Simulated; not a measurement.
Nudged elastic band, with input and output: Si₂NH₉

- system: Si₂NH₉
- method: RKS B3LYP-D4/6-31G*

It belongs to a series of runs on one base structure; here: band between the two ends. Figures and captions count atoms from 1; the log counts them from 0 in places.

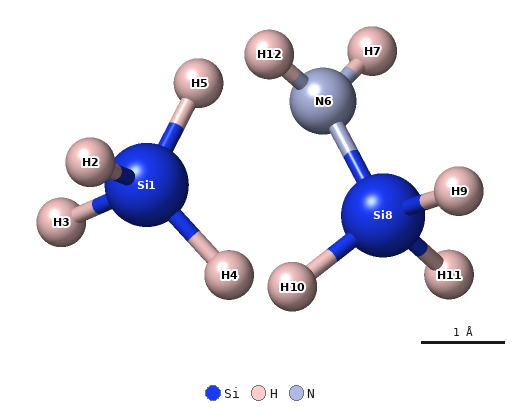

Figure 1. The structure as given in the input (ball-and-stick view, seen at a tilt; atoms are numbered from 1 in the order of the input). Bond lengths as drawn: H–N 1.01 Å, H–Si 1.48 to 1.50 Å and N–Si 1.74 Å.

Input file
```yaml
crystal:
  periodic: [false, false, false]
  atoms:
    - { symbol: Si, position_ang: [0.390824, 0.122461, -0.222783] }
    - { symbol: H, position_ang: [0.743772, -0.394728, 1.123067] }
    - { symbol: H, position_ang: [1.659069, 0.311508, -0.987886] }
    - { symbol: H, position_ang: [-0.282421, 1.44077, -0.133568] }
    - { symbol: H, position_ang: [-0.443561, -0.854276, -0.966766] }
    - { symbol: "N", position_ang: [-2.259774, -0.347869, 1.419553] }
    - { symbol: H, position_ang: [-2.892395, -0.73224, 0.726584] }
    - { symbol: Si, position_ang: [-2.707027, 1.144475, 2.203054] }
    - { symbol: H, position_ang: [-3.848196, 1.066271, 3.167685] }
    - { symbol: H, position_ang: [-1.519926, 1.636189, 2.949928] }
    - { symbol: H, position_ang: [-3.092828, 2.104547, 1.135792] }
    - { symbol: H, position_ang: [-1.887337, -1.097007, 1.992739] }
basis:
  gaussian: { orbitals: "6-31G*" }
hamiltonian:
  xc: b3lyp
  dispersion: d4
neb:
  order_check: false
  images: 5
  f_tol: 0.03
  max_iterations: 60
  final_atoms:
    - { symbol: Si, position_ang: [-0.43522725, 0.50677488, -0.39487366] }
    - { symbol: H, position_ang: [-0.69545179, -2.34668101, 2.65178616] }
    - { symbol: H, position_ang: [0.60847287, 1.25840574, 0.34645617] }
    - { symbol: H, position_ang: [-0.73495684, 1.25223601, -1.65212073] }
    - { symbol: H, position_ang: [0.07251428, -0.83538193, -0.78854008] }
    - { symbol: "N", position_ang: [-1.8059005, 0.31719778, 0.66476808] }
    - { symbol: H, position_ang: [-2.46911301, -0.40137064, 0.38765212] }
    - { symbol: Si, position_ang: [-2.33908793, 1.36999782, 1.94730554] }
    - { symbol: H, position_ang: [-2.93397136, 0.56233746, 3.04631998] }
    - { symbol: H, position_ang: [-1.15050951, 2.11243536, 2.43699892] }
    - { symbol: H, position_ang: [-3.36752147, 2.36539896, 1.52634094] }
    - { symbol: H, position_ang: [-0.8890475, -1.76124943, 2.23530557] }
  initial_path:
    images:
      - { positions_ang: [[0.390824, 0.122461, -0.222783], [0.743772, -0.394728, 1.123067], [1.659069, 0.311508, -0.987886], [-0.282421, 1.44077, -0.133568], [-0.443561, -0.854276, -0.966766], [-2.259774, -0.347869, 1.419553], [-2.892395, -0.73224, 0.726584], [-2.707027, 1.144475, 2.203054], [-3.848196, 1.066271, 3.167685], [-1.519926, 1.636189, 2.949928], [-3.092828, 2.104547, 1.135792], [-1.887337, -1.097007, 1.992739]] }
      - { positions_ang: [[0.26052234, 0.07742139, -0.14703177], [0.4829273, -0.30277781, 1.35235705], [1.56763521, 0.18753206, -0.81053585], [-0.39214588, 1.37434537, -0.22972222], [-0.54265595, -0.94736054, -0.83266031], [-2.18076446, -0.21204798, 1.15810739], [-2.84964961, -0.64718761, 0.51790032], [-2.63344294, 1.11068841, 2.16692839], [-3.63849581, 0.77818854, 3.12398857], [-1.44034298, 1.61000801, 2.87944636], [-3.17223097, 2.12302243, 1.3177147], [-1.60115626, -0.75173126, 1.91090634]] }
      - { positions_ang: [[0.13022068, 0.03238178, -0.07128055], [0.2220826, -0.21082762, 1.58164711], [1.47620142, 0.06355612, -0.63318569], [-0.50187077, 1.30792074, -0.32587643], [-0.6417509, -1.04044509, -0.69855461], [-2.10175491, -0.07622696, 0.89666179], [-2.80690421, -0.56213521, 0.30921664], [-2.55985888, 1.07690182, 2.13080279], [-3.42879562, 0.49010607, 3.08029214], [-1.36075996, 1.58382702, 2.80896473], [-3.25163393, 2.14149786, 1.49963741], [-1.31497552, -0.40645552, 1.82907367]] }
      - { positions_ang: [[-8.097e-05, -0.01265783, 0.00447068], [-0.0387621, -0.11887743, 1.81093716], [1.38476763, -0.06041982, -0.45583554], [-0.61159565, 1.24149611, -0.42203065], [-0.74084585, -1.13352963, -0.56444892], [-2.02274537, 0.05959406, 0.63521618], [-2.76415882, -0.47708282, 0.10053297], [-2.48627482, 1.04311522, 2.09467718], [-3.21909542, 0.20202361, 3.03659571], [-1.28117694, 1.55764602, 2.73848309], [-3.3310369, 2.15997329, 1.68156011], [-1.02879479, -0.06117978, 1.74724101]] }
      - { positions_ang: [[-0.14512973, 0.1604864, -0.1286441], [-0.25765867, -0.86147863, 2.09122016], [1.12600271, 0.3791887, -0.18840497], [-0.65271605, 1.24507608, -0.83206068], [-0.46972581, -1.03414706, -0.63914597], [-1.95046375, 0.14546196, 0.64506682], [-2.66581022, -0.45184542, 0.19623935], [-2.43721252, 1.15207609, 2.0455533], [-3.12405407, 0.32212823, 3.03983713], [-1.23762113, 1.7425758, 2.63798837], [-3.34319842, 2.22844851, 1.62982039], [-0.98221236, -0.62786966, 1.9099292]] }
      - { positions_ang: [[-0.29017849, 0.33363064, -0.26175888], [-0.47655523, -1.60407982, 2.37150316], [0.86723779, 0.81879722, 0.0790256], [-0.69383644, 1.24865604, -1.2420907], [-0.19860576, -0.9347645, -0.71384303], [-1.87818212, 0.23132987, 0.65491745], [-2.56746161, -0.42660803, 0.29194573], [-2.38815022, 1.26103695, 1.99642942], [-3.02901272, 0.44223285, 3.04307856], [-1.19406532, 1.92750558, 2.53749364], [-3.35535995, 2.29692374, 1.57808067], [-0.93562993, -1.19455955, 2.07261738]] }
      - { positions_ang: [[-0.43522725, 0.50677488, -0.39487366], [-0.69545179, -2.34668101, 2.65178616], [0.60847287, 1.25840574, 0.34645617], [-0.73495684, 1.25223601, -1.65212073], [0.07251428, -0.83538193, -0.78854008], [-1.8059005, 0.31719778, 0.66476808], [-2.46911301, -0.40137064, 0.38765212], [-2.33908793, 1.36999782, 1.94730554], [-2.93397136, 0.56233746, 3.04631998], [-1.15050951, 2.11243536, 2.43699892], [-3.36752147, 2.36539896, 1.52634094], [-0.8890475, -1.76124943, 2.23530557]] }
```

Machine: 1 thread of Intel Xeon (Granite Rapids), 32 GiB of memory available, shared host.

Launch command:
```bash
dft run input.yaml --threads 1 --pin off --max-ram 2048MiB --backend cpu --events-out ev --progress --plain --runs-dir out
```

What the program printed
```
Engine: dft, x86_64-unknown-linux-gnu
Functional definition: B3LYP
  parameter a0 = 0.2
  parameter ax = 0.72
  parameter ac = 0.81
  exchange = (1 - a0 - ax)*slater_x + ax*b88_x + a0*exact_x
  correlation = (1 - ac)*vwn_rpa_c + ac*lyp_c
815 factors; integrals over basis functions are off by at most 7.0e-4 eV
mean field evaluation 1: about -17386.6188 eV, gradient 5.2e1 eV
mean field evaluation 2: about -17377.8958 eV, gradient 7.9e1 eV
mean field evaluation 4: about -17392.0569 eV, gradient 1.0e0 eV
mean field evaluation 8: about -17392.0759 eV, gradient 7.7e-3 eV
mean field -17392.07589145 eV, -639.1470002383 hartree, gradient 8.3e-6 eV, S^2 0.000000; 0 other end points of the search recorded, 0 dependent functions left out
the calculation of the forces begins
reference -17392.07616895 eV, -639.1470104361 hartree; 22, 22 occupied and 49, 49 virtual orbitals, 815 factors
816 factors; integrals over basis functions are off by at most 8.7e-4 eV
mean field evaluation 16: about -17373.5865 eV, gradient 8.9e1 eV
mean field -17392.26301500 eV, -639.1538769020 hartree, gradient 3.7e-5 eV, S^2 0.000000; 0 other end points of the search recorded, 0 dependent functions left out
[... from here on the field's lines of each further geometry are left out, up to the last ...]
NEB iter   1: max|band force component| = 7.785e0 eV/Å  barrier→ = 5.0431 eV  barrier← = 5.2609 eV  Δτ_max = 0.2000 Å  (164 SCF iters)
NEB iter   2: max|band force component| = 4.093e0 eV/Å  barrier→ = 3.4028 eV  barrier← = 3.6206 eV  Δτ_max = 0.2000 Å  (131 SCF iters)
NEB iter   3: max|band force component| = 4.986e0 eV/Å  barrier→ = 2.7094 eV  barrier← = 2.9272 eV  Δτ_max = 0.1001 Å  (127 SCF iters)
NEB iter   4: max|band force component| = 1.133e0 eV/Å  barrier→ = 2.4374 eV  barrier← = 2.6552 eV  Δτ_max = 0.1966 Å  (120 SCF iters)
NEB iter   5: max|band force component| = 1.151e0 eV/Å  barrier→ = 1.7221 eV  barrier← = 1.9399 eV  Δτ_max = 0.2000 Å  (127 SCF iters)
NEB iter   6: max|band force component| = 1.563e0 eV/Å  barrier→ = 1.3766 eV  barrier← = 1.5944 eV  Δτ_max = 0.1004 Å  (121 SCF iters)
NEB iter   7: max|band force component| = 8.078e-1 eV/Å  barrier→ = 1.6214 eV  barrier← = 1.8392 eV  Δτ_max = 0.1008 Å  (112 SCF iters)
NEB iter   8: max|band force component| = 5.489e-1 eV/Å  barrier→ = 1.8090 eV  barrier← = 2.0268 eV  Δτ_max = 0.1908 Å  (113 SCF iters)
NEB iter   9: max|band force component| = 9.672e-1 eV/Å  barrier→ = 1.9326 eV  barrier← = 2.1504 eV  CI = image 2  Δτ_max = 0.1989 Å  (116 SCF iters)
NEB iter  10: max|band force component| = 1.201e0 eV/Å  barrier→ = 2.0119 eV  barrier← = 2.2297 eV  CI = image 2  Δτ_max = 0.1001 Å  (114 SCF iters)
NEB iter  11: max|band force component| = 1.112e0 eV/Å  barrier→ = 2.0478 eV  barrier← = 2.2656 eV  CI = image 2  Δτ_max = 0.2000 Å  (111 SCF iters)
NEB iter  12: max|band force component| = 9.895e-1 eV/Å  barrier→ = 2.1197 eV  barrier← = 2.3375 eV  CI = image 2  Δτ_max = 0.1992 Å  (116 SCF iters)
NEB iter  13: max|band force component| = 8.821e-1 eV/Å  barrier→ = 2.1160 eV  barrier← = 2.3337 eV  CI = image 2  Δτ_max = 0.1890 Å  (115 SCF iters)
NEB iter  14: max|band force component| = 6.723e-1 eV/Å  barrier→ = 2.0572 eV  barrier← = 2.2750 eV  CI = image 2  Δτ_max = 0.1708 Å  (114 SCF iters)
NEB iter  15: max|band force component| = 4.151e-1 eV/Å  barrier→ = 2.0667 eV  barrier← = 2.2845 eV  CI = image 2  Δτ_max = 0.1082 Å  (115 SCF iters)
NEB iter  16: max|band force component| = 3.039e-1 eV/Å  barrier→ = 2.0561 eV  barrier← = 2.2739 eV  CI = image 2  Δτ_max = 0.1095 Å  (115 SCF iters)
NEB iter  17: max|band force component| = 1.498e-1 eV/Å  barrier→ = 2.0467 eV  barrier← = 2.2645 eV  CI = image 2  Δτ_max = 0.0852 Å  (114 SCF iters)
NEB iter  18: max|band force component| = 9.234e-2 eV/Å  barrier→ = 2.0442 eV  barrier← = 2.2619 eV  CI = image 2  Δτ_max = 0.1948 Å  (116 SCF iters)
NEB iter  19: max|band force component| = 4.006e-1 eV/Å  barrier→ = 2.0460 eV  barrier← = 2.2638 eV  CI = image 2  Δτ_max = 0.0984 Å  (118 SCF iters)
NEB iter  20: max|band force component| = 1.034e-1 eV/Å  barrier→ = 2.0436 eV  barrier← = 2.2614 eV  CI = image 2  Δτ_max = 0.1970 Å  (118 SCF iters)
NEB iter  21: max|band force component| = 2.739e-1 eV/Å  barrier→ = 2.0448 eV  barrier← = 2.2626 eV  CI = image 2  Δτ_max = 0.0790 Å  (116 SCF iters)
NEB iter  22: max|band force component| = 9.955e-2 eV/Å  barrier→ = 2.0436 eV  barrier← = 2.2614 eV  CI = image 2  Δτ_max = 0.0939 Å  (113 SCF iters)
NEB iter  23: max|band force component| = 3.186e-1 eV/Å  barrier→ = 2.0411 eV  barrier← = 2.2589 eV  CI = image 2  Δτ_max = 0.0467 Å  (111 SCF iters)
NEB iter  24: max|band force component| = 7.895e-2 eV/Å  barrier→ = 2.0405 eV  barrier← = 2.2583 eV  CI = image 2  Δτ_max = 0.0930 Å  (109 SCF iters)
NEB iter  25: max|band force component| = 1.208e-1 eV/Å  barrier→ = 2.0405 eV  barrier← = 2.2583 eV  CI = image 2  Δτ_max = 0.0468 Å  (106 SCF iters)
NEB iter  26: max|band force component| = 3.639e-2 eV/Å  barrier→ = 2.0406 eV  barrier← = 2.2584 eV  CI = image 2  Δτ_max = 0.0464 Å  (96 SCF iters)
NEB iter  27: max|band force component| = 1.069e-1 eV/Å  barrier→ = 2.0405 eV  barrier← = 2.2583 eV  CI = image 2  Δτ_max = 0.0234 Å  (92 SCF iters)
NEB iter  28: max|band force component| = 4.863e-2 eV/Å  barrier→ = 2.0405 eV  barrier← = 2.2583 eV  CI = image 2  Δτ_max = 0.0301 Å  (91 SCF iters)
the calculation of the forces begins
reference -17392.25662075 eV, -639.1536419175 hartree; 22, 22 occupied and 49, 49 virtual orbitals, 816 factors
815 factors; integrals over basis functions are off by at most 5.5e-4 eV
mean field evaluation 928: about -17389.7964 eV, gradient 6.9e0 eV
mean field -17389.94997739 eV, -639.0688743375 hartree, gradient 1.6e-5 eV, S^2 0.000000; 1 other end points of the search recorded, 0 dependent functions left out
the calculation of the forces begins
reference -17389.95023661 eV, -639.0688838636 hartree; 22, 22 occupied and 49, 49 virtual orbitals, 815 factors
NEB iter  29: max|band force component| = 2.958e-2 eV/Å  barrier→ = 2.0405 eV  barrier← = 2.2583 eV  CI = image 2  Δτ_max = 0.0000 Å  (210 SCF iters)
```

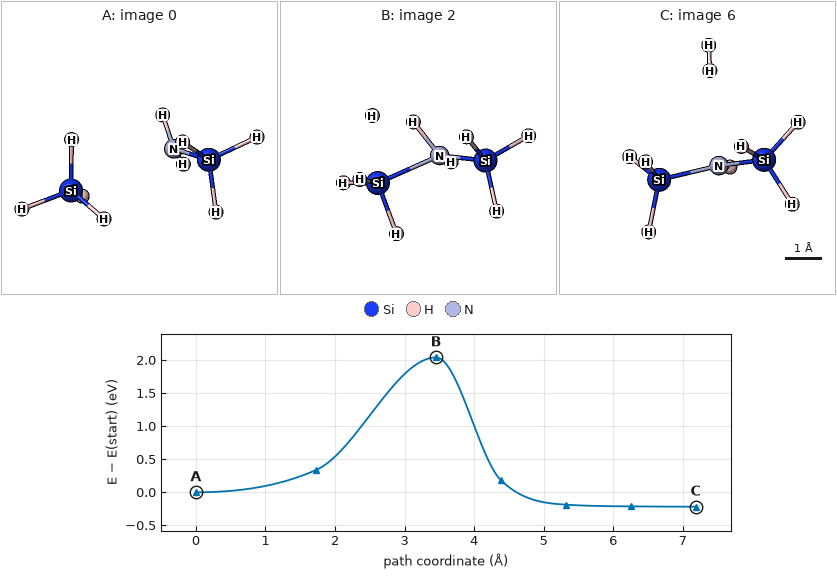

Figure 2. Images of the last band (counted from 0; ball-and-stick, seen at a tilt) above the energy along the path; the line is a cubic interpolation that uses the forces. The highest image is number 2, 2.041 eV above the start and 2.258 eV above the end (the climbing image); the end lies 0.218 eV below the start. The path is 7.18 Å long. The band converged in 29 iterations.

```
Total energy: -17390.36066107 eV, -639.0839666847 hartree
Atom 0 at    -0.358992     0.097551    -0.078650 Å, force    -0.003911    -0.002265    -0.000599 eV/Å
Atom 1 at     0.103277    -1.137810     1.292895 Å, force     0.001338     0.002668     0.001411 eV/Å
Atom 2 at     0.748178     0.938447     0.434643 Å, force     0.000222    -0.000634     0.000552 eV/Å
Atom 3 at    -1.104212     1.059625    -0.980489 Å, force     0.001088    -0.000162    -0.000066 eV/Å
Atom 4 at    -0.047123    -1.012292    -1.011874 Å, force    -0.000139     0.000998    -0.000636 eV/Å
Atom 5 at    -1.847118    -0.115442     1.119288 Å, force     0.001836     0.002280    -0.000002 eV/Å
Atom 6 at    -2.606212    -0.636821     0.672172 Å, force     0.000059     0.000208    -0.000285 eV/Å
Atom 7 at    -2.405645     1.250090     2.138693 Å, force    -0.000222    -0.000422    -0.000371 eV/Å
Atom 8 at    -3.551437     0.789594     2.960415 Å, force    -0.000095    -0.000063     0.000058 eV/Å
Atom 9 at    -1.251931     1.608548     2.993742 Å, force     0.000032     0.000090     0.000365 eV/Å
Atom 10 at    -2.812544     2.406621     1.305898 Å, force    -0.000007     0.000352    -0.000021 eV/Å
Atom 11 at    -1.006041    -0.848011     1.560666 Å, force    -0.000202    -0.003051    -0.000407 eV/Å
Dipole moment:    -0.610194     0.121966     0.159154 e Å
this run last wrote the band of iteration 29 to [file]
```

The last band as extended XYZ (Å, eV, eV/Å)
```
12
Properties=species:S:1:pos:R:3:forces:R:3 image=0 energy=-17392.40094
Si    0.3908    0.1225   -0.2228   -0.0139   0.0178  -0.0131
H     0.7438   -0.3947    1.1231    0.0070   0.0004  -0.0033
H     1.6591    0.3115   -0.9879    0.0029  -0.0093   0.0083
H    -0.2824    1.4408   -0.1336    0.0021  -0.0023   0.0055
H    -0.4436   -0.8543   -0.9668    0.0024  -0.0067  -0.0007
N    -2.2598   -0.3479    1.4196    0.0178   0.0056   0.0076
H    -2.8924   -0.7322    0.7266   -0.0106   0.0022  -0.0025
Si   -2.7070    1.1445    2.2031   -0.0191   0.0160  -0.0196
H    -3.8482    1.0663    3.1677    0.0194  -0.0019  -0.0019
H    -1.5199    1.6362    2.9499   -0.0167  -0.0065   0.0015
H    -3.0928    2.1045    1.1358    0.0099  -0.0111   0.0135
H    -1.8873   -1.0970    1.9927   -0.0011  -0.0041   0.0047
12
Properties=species:S:1:pos:R:3:forces:R:3 image=1 energy=-17392.06401
Si    0.1824    0.0551   -0.2074    0.1987   0.0060  -0.0565
H     0.2159   -0.6282    1.1132    0.0671   0.1858  -0.0576
H     1.4337    0.8511   -0.2318    0.2486  -0.0225  -0.2378
H    -0.9087    0.9869   -0.5738    0.0761   0.0071   0.1476
H     0.1915   -1.0354   -1.2197    0.0908   0.0166  -0.0825
N    -2.2675   -0.2920    1.3611   -0.1810  -0.0518   0.0854
H    -3.0081   -0.7448    0.8427   -0.1206  -0.0525   0.0456
Si   -2.5445    1.2032    2.2015   -0.0489  -0.0411   0.0301
H    -3.6527    1.1417    3.1935   -0.0441   0.0930   0.0878
H    -1.2824    1.5388    2.9147   -0.0215  -0.0417  -0.0190
H    -2.8607    2.2910    1.2363   -0.0290  -0.0508  -0.0143
H    -1.6389   -0.9674    1.7771   -0.2361  -0.0481   0.0712
12
Properties=species:S:1:pos:R:3:forces:R:3 image=2 energy=-17390.36040
Si   -0.3590    0.0976   -0.0786   -0.0039  -0.0023  -0.0006
H     0.1033   -1.1378    1.2929    0.0013   0.0027   0.0014
H     0.7482    0.9384    0.4346    0.0002  -0.0006   0.0006
H    -1.1042    1.0596   -0.9805    0.0011  -0.0002  -0.0001
H    -0.0471   -1.0123   -1.0119   -0.0001   0.0010  -0.0006
N    -1.8471   -0.1154    1.1193    0.0018   0.0023   0.0000
H    -2.6062   -0.6368    0.6722    0.0001   0.0002  -0.0003
Si   -2.4056    1.2501    2.1387   -0.0002  -0.0004  -0.0004
H    -3.5514    0.7896    2.9604   -0.0001  -0.0001   0.0001
H    -1.2519    1.6085    2.9937    0.0000   0.0001   0.0004
H    -2.8125    2.4066    1.3059    0.0000   0.0004   0.0000
H    -1.0060   -0.8480    1.5607   -0.0002  -0.0031  -0.0004
12
Properties=species:S:1:pos:R:3:forces:R:3 image=3 energy=-17392.22137
Si   -0.5759    0.2692   -0.1992   -0.2679   0.1918  -0.1525
H     0.2452   -1.3219    1.6634    0.0920  -0.2971   0.3705
H     0.5764    0.9463    0.4599   -0.1704  -0.0699   0.0480
H    -1.0721    1.1561   -1.2686    0.0654   0.1781  -0.3089
H    -0.1093   -0.9946   -0.8367   -0.1445   0.0329   0.1472
N    -1.8925    0.0256    0.9477   -0.0770   0.1856  -0.2167
H    -2.5691   -0.6880    0.6946   -0.0077   0.0153  -0.0112
Si   -2.4507    1.2568    2.0499   -0.0069   0.0187  -0.0673
H    -3.5555    0.7212    2.8907    0.0194  -0.0439  -0.0602
H    -1.3223    1.6784    2.9237   -0.0147   0.0036  -0.0323
H    -2.9431    2.4557    1.3185   -0.0520   0.1219   0.0952
H    -0.4709   -1.1047    1.7634    0.5643  -0.3368   0.1882
12
Properties=species:S:1:pos:R:3:forces:R:3 image=4 energy=-17392.58847
Si   -0.6041    0.3290   -0.3166   -0.0057   0.0098  -0.0128
H     0.3447   -1.6913    2.2446    0.0130  -0.0325   0.0425
H     0.5025    1.0043    0.4092   -0.0090   0.0091  -0.0089
H    -0.9137    1.1381   -1.5300    0.0060   0.0046  -0.0224
H    -0.1794   -1.0219   -0.7696   -0.0097   0.0040  -0.0012
N    -1.9487    0.1729    0.7828   -0.0053   0.0118  -0.0140
H    -2.6162   -0.5598    0.5633   -0.0035   0.0111  -0.0104
Si   -2.4875    1.3395    1.9615   -0.0011   0.0034  -0.0022
H    -3.5483    0.7048    2.7881    0.0055  -0.0090  -0.0014
H    -1.3424    1.7443    2.8183    0.0018   0.0012  -0.0061
H    -3.0520    2.5820    1.3596   -0.0119   0.0086   0.0135
H    -0.2947   -1.3418    2.0959    0.0199  -0.0221   0.0233
12
Properties=species:S:1:pos:R:3:forces:R:3 image=5 energy=-17392.61434
Si   -0.5227    0.4226   -0.3758    0.0001   0.0006  -0.0007
H    -0.1560   -2.1034    2.5887   -0.0033  -0.0029   0.0037
H     0.5399    1.1339    0.3791    0.0000   0.0023  -0.0010
H    -0.7844    1.1843   -1.6318    0.0000   0.0002  -0.0016
H    -0.0608   -0.9352   -0.7710    0.0013   0.0011  -0.0002
N    -1.9075    0.2840    0.6736    0.0017   0.0013  -0.0014
H    -2.6080   -0.3925    0.3843   -0.0002   0.0009  -0.0010
Si   -2.4085    1.3694    1.9424   -0.0003  -0.0004   0.0000
H    -3.2871    0.6264    2.8853    0.0035  -0.0018   0.0019
H    -1.1942    1.8618    2.6411    0.0015   0.0019  -0.0024
H    -3.1712    2.5606    1.4665   -0.0028  -0.0014   0.0012
H    -0.5791   -1.6117    2.2249   -0.0014  -0.0018   0.0015
12
Properties=species:S:1:pos:R:3:forces:R:3 image=6 energy=-17392.61873
Si   -0.4352    0.5068   -0.3949    0.0016   0.0044   0.0046
H    -0.6955   -2.3467    2.6518   -0.0022   0.0031  -0.0054
H     0.6085    1.2584    0.3465    0.0021   0.0015  -0.0017
H    -0.7350    1.2522   -1.6521    0.0007  -0.0009  -0.0026
H     0.0725   -0.8354   -0.7885    0.0006   0.0008  -0.0009
N    -1.8059    0.3172    0.6648   -0.0057  -0.0103  -0.0006
H    -2.4691   -0.4014    0.3877   -0.0001   0.0036   0.0048
Si   -2.3391    1.3700    1.9473    0.0035   0.0011  -0.0050
H    -2.9340    0.5623    3.0463   -0.0010  -0.0010   0.0016
H    -1.1505    2.1124    2.4370    0.0010   0.0004   0.0013
H    -3.3675    2.3654    1.5263   -0.0021   0.0015  -0.0006
H    -0.8890   -1.7612    2.2353    0.0016  -0.0042   0.0045
```

Key numbers

| quantity | value |
| --- | --- |
| outcome | converged |
| highest image above the start | 2.041 eV |
| highest image above the end | 2.258 eV |
| wall time | 4.3 min |
| peak memory | 0.16 GiB |

Remarks

Whether the highest image is a saddle point, and of what order, was not checked.
